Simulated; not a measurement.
# Single-point calculation of SmTl (part 1 of 2)

- system: SmTl (2 atoms in the cell)
- method: DFT PBEsol+U, scalar-relativistic, plane waves, PAW, Ueff = 6 eV on Sm f, no spin polarisation

It belongs to a series of runs on one base structure; here: no spin polarisation. Figures and captions count atoms from 1; the log counts them from 0 in places.

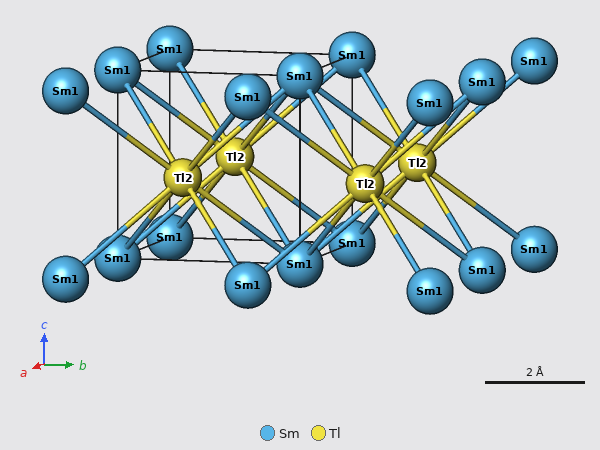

The structure (ball-and-stick view of the cell of the calculation, repeated 2 × 2 × 1, seen slightly off an axis; atoms are numbered from 1 in the order of the input). An atom can appear more than once, as a periodic image.

**Input file**
```yaml
crystal:
  lattice:
    - [3.829998023, 0.0, 0.0]
    - [0.0, 3.829998023, 0.0]
    - [0.0, 0.0, 3.829998023]
  atoms:
    - { symbol: Sm, position: [0.0, 0.0, 0.0] }
    - { symbol: Tl, position: [0.5, 0.5, 0.5] }
basis:
  ecutwfc: 420
  ecutrho_ratio: 4
kpoints:
  mp_grid: { grid: [8, 8, 8] }
hamiltonian:
  xc: pbesol
  hubbard: { sites: [{ species: Sm, l: f, u_eff: 6.0 }] }
scf:
  occupations: { method: gaussian, width: 0.05 }
output:
  forces: true
  stress: true
  eigenvalues: true
  populations: true
  hubbard: { sites: [{ species: Sm, l: f }] }
```

Command:
```bash
dft run input.yaml --threads 4 --pin off --max-ram 9216MiB --backend cpu --events-out ev --progress --plain --runs-dir out
```

**Log**
```
Sm: projections on atomic orbitals take those of the free atom [Kr 4d10] 4f6 5s2 5p6 5d0 6s2, of charge +0.00 (hamiltonian.pseudopotentials.projection_atoms); the dataset's partial waves leave at most 1.0e-3 of an orbital's norm unspanned inside its sphere
Tl: projections on atomic orbitals take those of the free atom [Xe 4f14] 5d10 6s2 6p1, of charge +0.00 (hamiltonian.pseudopotentials.projection_atoms); the dataset's partial waves leave at most 3.0e-5 of an orbital's norm unspanned inside its sphere
band count auto-derived: 22, from the close of a first SCF at 19 (N_el = 29.0; filled up to band 15; 19 by the electrons, moments and atoms)
Engine: dft, aarch64-unknown-linux-gnu
Pseudopotentials: kind: paw
Pseudopotential: Sm, paw, valence charge 16, recommended cutoff 420 eV (normal), Sm.paw
Pseudopotential: Tl, paw, valence charge 13, recommended cutoff 420 eV (normal), Tl.paw
Functional definition: PBEsol
  exchange = pbesol_x
  correlation = pbesol_c
Crystal: 2 atoms, lattice volume = 56.182 Å³
Basis set: ecut = 420 eV, 1045 PW (Γ), exchange–correlation on 54×54×54 points (8 copies of the dense FFT grid, shifted against one another)
Bands: 19, of which v1, the nominal top of the filled ones, is band 15 counted from 1 (14 counted from 0)
Symmetry: 48 space group operations
Space group: Pm-3m (ITA 221), of the structure as read, at distance tolerance 3.8e-5 Å
k-points: 35 of 512
Non-local potential: Sm, projectors of the file, l = 0: 3, l = 1: 2, l = 2: 2, l = 3: 3
Non-local potential: Tl, projectors of the file, l = 0: 2, l = 1: 2, l = 2: 2, l = 3: 1
PAW form: soft (Blöchl's): semilocal exchange-correlation on the pseudo side does not see the compensation charge
PAW frozen core: Sm, regenerated for the run's functional, and the local potential with it (the file was generated under x = pbe(κ = 0.804, μ = 0.2195149727645171), c = pbe(β = 0.06672455060314922))
PAW frozen core: Tl, regenerated for the run's functional, and the local potential with it (the file was generated under x = pbe(κ = 0.804, μ = 0.2195149727645171), c = pbe(β = 0.06672455060314922))
PAW one-centre angular grid: Sm, 590 points (default); XC on 64 Gauss nodes
PAW one-centre angular grid: Tl, 590 points (default); XC on 64 Gauss nodes
Initial density: superposition of atomic densities (chi_scale 0.1, normalization cell, long waves kept (reshape's long-wave potential 0.00 eV rms))
Initial wavefunctions: pseudopotential atomic-orbital guess
Functional: x = pbesol(κ = 0.804, μ = 0.12345679012345678), c = pbesol(β = 0.046)
SCF iter   1: F=—  HF=-19427.916384 eV  |F-HF|=—  |Δ(HF+E_count)|=         —  Δρ=2.03e-1  dr2=2.61e1  ethr=3.10e-3  ⟨swp⟩=5.6  Hψ=2655  notcnv=0
preconditioner: auto → Kerker (q_TF=auto, 2.444 Å⁻¹)  [metal: Δε(μ)=0.000 eV  Ē_g=7.841 eV  σ=0.050 eV  W_gap=0.01  n_scr=18 (ndim 8)  ℏωp=25.7 eV  f_vac=0.000  D(μ)=85.18/eV (n_scr^D=4336)]
SCF iter   2: F=—  HF=-19450.382359 eV  |F-HF|=—  |Δ(HF+E_count)|=    2.25e1  Δρ=6.75e-1  dr2=2.32e2  ethr=3.10e-3  ⟨swp⟩=6.8  Hψ=2092  notcnv=0  defer=7  recentre
SCF iter   3: F=—  HF=-19427.113379 eV  |F-HF|=—  |Δ(HF+E_count)|=    2.33e1  Δρ=1.12e-1  dr2=5.53e0  ethr=3.10e-3  ⟨swp⟩=5.3  Hψ=2232  notcnv=0  defer=11
SCF iter   4: F=—  HF=-19427.453106 eV  |F-HF|=—  |Δ(HF+E_count)|=   3.40e-1  Δρ=4.05e-2  dr2=5.89e-1  ethr=3.10e-3  ⟨swp⟩=2.6  Hψ=1167  notcnv=0
SCF iter   5: F=—  HF=-19432.200137 eV  |F-HF|=—  |Δ(HF+E_count)|=    4.75e0  Δρ=3.70e-1  dr2=6.64e1  ethr=2.03e-3  ⟨swp⟩=5.1  Hψ=2417  notcnv=0  defer=1  recentre
SCF iter   6: F=—  HF=-19430.856772 eV  |F-HF|=—  |Δ(HF+E_count)|=    1.34e0  Δρ=2.96e-1  dr2=4.17e1  ethr=2.03e-3  ⟨swp⟩=3.0  Hψ=1196  notcnv=0
SCF iter   7: F=—  HF=-19430.691769 eV  |F-HF|=—  |Δ(HF+E_count)|=   1.65e-1  Δρ=3.94e-1  dr2=7.63e1  ethr=2.03e-3  ⟨swp⟩=3.8  Hψ=1361  notcnv=0
SCF iter   8: F=—  HF=-19430.434885 eV  |F-HF|=—  |Δ(HF+E_count)|=   2.57e-1  Δρ=4.23e-1  dr2=8.87e1  ethr=2.03e-3  ⟨swp⟩=4.5  Hψ=1641  notcnv=0  defer=1
SCF iter   9: F=—  HF=-19429.184256 eV  |F-HF|=—  |Δ(HF+E_count)|=    1.25e0  Δρ=8.61e-2  dr2=2.97e0  ethr=2.03e-3  ⟨swp⟩=3.6  Hψ=1719  notcnv=0
SCF iter  10: F=—  HF=-19428.980459 eV  |F-HF|=—  |Δ(HF+E_count)|=   2.04e-1  Δρ=5.48e-2  dr2=9.94e-1  ethr=2.03e-3  ⟨swp⟩=3.7  Hψ=1405  notcnv=0
SCF iter  11: F=—  HF=-19427.341854 eV  |F-HF|=—  |Δ(HF+E_count)|=    1.64e0  Δρ=1.04e-1  dr2=5.37e0  ethr=2.03e-3  ⟨swp⟩=3.6  Hψ=1400  notcnv=0  defer=4
SCF iter  12: F=—  HF=-19427.050974 eV  |F-HF|=—  |Δ(HF+E_count)|=   2.91e-1  Δρ=6.86e-2  dr2=1.79e0  ethr=2.03e-3  ⟨swp⟩=2.2  Hψ=856  notcnv=0  defer=2
SCF iter  13: F=—  HF=-19427.374549 eV  |F-HF|=—  |Δ(HF+E_count)|=   3.24e-1  Δρ=6.24e-2  dr2=1.10e0  ethr=2.03e-3  ⟨swp⟩=2.0  Hψ=822  notcnv=0
SCF iter  14: F=—  HF=-19427.381238 eV  |F-HF|=—  |Δ(HF+E_count)|=   6.69e-3  Δρ=6.03e-2  dr2=9.73e-1  ethr=2.03e-3  ⟨swp⟩=2.7  Hψ=927  notcnv=0  defer=1
SCF iter  15: F=—  HF=-19427.880867 eV  |F-HF|=—  |Δ(HF+E_count)|=   5.00e-1  Δρ=5.88e-2  dr2=8.83e-1  ethr=2.03e-3  ⟨swp⟩=2.7  Hψ=792  notcnv=0
SCF iter  16: F=—  HF=-19427.566018 eV  |F-HF|=—  |Δ(HF+E_count)|=   3.15e-1  Δρ=9.51e-2  dr2=4.16e0  ethr=2.03e-3  ⟨swp⟩=3.0  Hψ=1360  notcnv=0  defer=2
SCF iter  17: F=—  HF=-19428.155111 eV  |F-HF|=—  |Δ(HF+E_count)|=   5.89e-1  Δρ=7.77e-2  dr2=2.72e0  ethr=2.03e-3  ⟨swp⟩=3.6  Hψ=1603  notcnv=0  defer=4
SCF iter  18: F=—  HF=-19427.899541 eV  |F-HF|=—  |Δ(HF+E_count)|=   2.56e-1  Δρ=4.24e-2  dr2=2.57e-1  ethr=2.03e-3  ⟨swp⟩=2.2  Hψ=1182  notcnv=0  defer=1
SCF iter  19: F=—  HF=-19427.635432 eV  |F-HF|=—  |Δ(HF+E_count)|=   2.64e-1  Δρ=3.99e-2  dr2=2.89e-1  ethr=8.87e-4  ⟨swp⟩=2.3  Hψ=857  notcnv=0
SCF iter  20: F=—  HF=-19427.493194 eV  |F-HF|=—  |Δ(HF+E_count)|=   1.42e-1  Δρ=5.41e-2  dr2=1.14e0  ethr=8.87e-4  ⟨swp⟩=3.1  Hψ=1451  notcnv=0
SCF iter  21: F=—  HF=-19427.557006 eV  |F-HF|=—  |Δ(HF+E_count)|=   6.38e-2  Δρ=6.41e-2  dr2=1.29e0  ethr=8.87e-4  ⟨swp⟩=3.1  Hψ=1322  notcnv=0
SCF iter  22: F=—  HF=-19428.135225 eV  |F-HF|=—  |Δ(HF+E_count)|=   5.78e-1  Δρ=1.18e-1  dr2=6.19e0  ethr=8.87e-4  ⟨swp⟩=2.4  Hψ=1067  notcnv=0
SCF iter  23: F=—  HF=-19427.201318 eV  |F-HF|=—  |Δ(HF+E_count)|=   9.34e-1  Δρ=4.37e-2  dr2=5.67e-1  ethr=8.87e-4  ⟨swp⟩=2.7  Hψ=1370  notcnv=0
SCF iter  24: F=—  HF=-19427.263893 eV  |F-HF|=—  |Δ(HF+E_count)|=   6.26e-2  Δρ=3.67e-2  dr2=3.21e-1  ethr=8.87e-4  ⟨swp⟩=1.9  Hψ=971  notcnv=0
SCF iter  25: F=—  HF=-19427.278876 eV  |F-HF|=—  |Δ(HF+E_count)|=   1.50e-2  Δρ=3.58e-2  dr2=2.73e-1  ethr=8.87e-4  ⟨swp⟩=1.2  Hψ=679  notcnv=0
SCF iter  26: F=—  HF=-19427.147542 eV  |F-HF|=—  |Δ(HF+E_count)|=   1.31e-1  Δρ=2.32e-2  dr2=8.97e-2  ethr=8.87e-4  ⟨swp⟩=1.7  Hψ=717  notcnv=0
SCF iter  27: F=—  HF=-19427.089643 eV  |F-HF|=—  |Δ(HF+E_count)|=   5.79e-2  Δρ=4.32e-3  dr2=2.64e-3  ethr=3.09e-4  ⟨swp⟩=1.0  Hψ=665  notcnv=0
SCF iter  28: F=—  HF=-19427.089168 eV  |F-HF|=—  |Δ(HF+E_count)|=   4.74e-4  Δρ=4.82e-3  dr2=1.01e-2  ethr=9.12e-6  ⟨swp⟩=2.0  Hψ=1259  notcnv=0
SCF iter  29: F=—  HF=-19427.089041 eV  |F-HF|=—  |Δ(HF+E_count)|=   1.27e-4  Δρ=3.74e-3  dr2=4.90e-3  ethr=9.12e-6  ⟨swp⟩=2.0  Hψ=873  notcnv=0
SCF iter  30: F=—  HF=-19427.088871 eV  |F-HF|=—  |Δ(HF+E_count)|=   1.70e-4  Δρ=3.88e-3  dr2=7.63e-3  ethr=9.12e-6  ⟨swp⟩=2.0  Hψ=873  notcnv=0
SCF iter  31: F=—  HF=-19427.088527 eV  |F-HF|=—  |Δ(HF+E_count)|=   3.44e-4  Δρ=1.72e-3  dr2=1.62e-3  ethr=9.12e-6  ⟨swp⟩=1.0  Hψ=689  notcnv=0
SCF iter  32: F=—  HF=-19427.088471 eV  |F-HF|=—  |Δ(HF+E_count)|=   5.54e-5  Δρ=9.11e-4  dr2=4.34e-4  ethr=5.59e-6  ⟨swp⟩=1.0  Hψ=665  notcnv=0
SCF iter  33: F=—  HF=-19427.088451 eV  |F-HF|=—  |Δ(HF+E_count)|=   2.05e-5  Δρ=3.26e-4  dr2=4.88e-5  ethr=1.50e-6  ⟨swp⟩=1.1  Hψ=669  notcnv=0
SCF iter  34: F=—  HF=-19427.088449 eV  |F-HF|=—  |Δ(HF+E_count)|=   1.21e-6  Δρ=3.69e-5  dr2=7.23e-7  ethr=1.68e-7  ⟨swp⟩=1.1  Hψ=684  notcnv=0
SCF iter  35: F=—  HF=-19427.088449 eV  |F-HF|=—  |Δ(HF+E_count)|=   1.04e-7  Δρ=4.24e-5  dr2=2.39e-7  ethr=2.49e-9  ⟨swp⟩=1.5  Hψ=733  notcnv=0
SCF iter  36: F=—  HF=-19427.088449 eV  |F-HF|=—  |Δ(HF+E_count)|=   8.99e-8  Δρ=2.87e-5  dr2=1.30e-7  ethr=8.25e-10  ⟨swp⟩=1.1  Hψ=677  notcnv=0
SCF iter  37: F=—  HF=-19427.088449 eV  |F-HF|=—  |Δ(HF+E_count)|=   6.37e-8  Δρ=7.93e-6  dr2=1.12e-8  ethr=3.45e-10  ⟨swp⟩=3.5  Hψ=2011  notcnv=0
SCF iter  38: F=-19427.088449 eV  HF=-19427.088449 eV  |F-HF|=2.06e-9  |Δ(HF+E_count)|=   4.68e-9  Δρ=1.04e-6  dr2=2.38e-10  ethr=3.88e-11  ⟨swp⟩=3.0  Hψ=1657  notcnv=0
SCF 1, on 19 bands, converged in 38 iterations: F = -19427.088449 eV; the run's SCF on all bands comes behind
  greatest PAW one-centre occupation: 0.989 electrons in one spin orbital (limit 2), on the Sm atom at site 0 (counted from 0), in its partial waves of l = 0
Following the negative reading down, search 1: the free energy F (with its fill's electron-count term) along its direction. At the converged state itself: F - F(close) = +1.819e-11 eV
  point 1 (+, 4.0e-4 eV away): F - F(close) = -2.609e-1 eV
  point 2 (+, 1.6e-3 eV away): F - F(close) = -9.906e-1 eV
  point 3 (+, 6.4e-3 eV away): F - F(close) = -3.099e0 eV
  point 4 (+, 2.6e-2 eV away): F - F(close) = -6.121e0 eV
  point 5 (+, 1.0e-1 eV away): F - F(close) = -6.947e0 eV
  point 6 (+, 4.1e-1 eV away): F - F(close) = -7.115e0 eV
  point 7 (+, 1.6e0 eV away): F - F(close) = -6.864e0 eV
  point 8 (-, 2.6e-2 eV away): F - F(close) = -4.068e0 eV
  point 9 (-, 1.0e-1 eV away): F - F(close) = -5.599e0 eV
  point 10 (-, 4.1e-1 eV away): F - F(close) = -6.042e0 eV
  point 11 (-, 1.6e0 eV away): F - F(close) = -5.510e0 eV
Initial density: handed on by an earlier stage of this run
Initial wavefunctions: those handed on with the density
```

The PBEsol+U single point behind this (2 atoms in its input) took 6.2 s (wall time) on 4 threads of Arm Neoverse V2, with a peak memory of 0.42 GiB. The host was shared with other jobs. The program was a development build.
